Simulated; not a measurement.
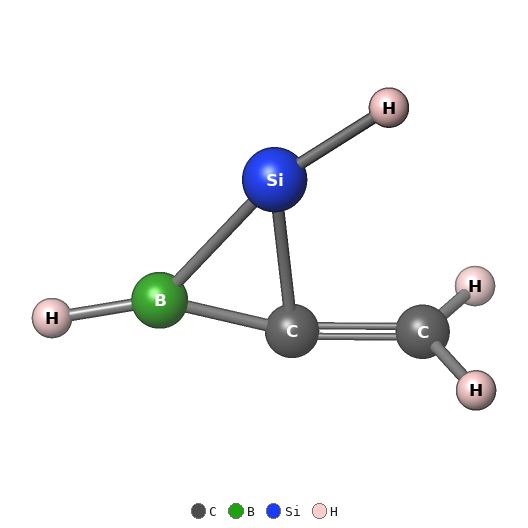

Source: calculation with the program.

Orthographic view. Depth is shown by fading: the farther an atom, the more it takes the colour of the background. The species has charge +1 and is a spin singlet. Geometry: atoms displaced at random (about 0.02 Å) from a stationary point of PBE0-D4.

> Write the InChI string.

InChI=1S/C2H4BSi/c1-2-3-4-2/h3-4H,1H2/q+1

The PBE-D4/def2-TZVPP run behind this (8 atoms in its input) needed 1.2 s on 2 threads (processor not recorded). The program was a development build.
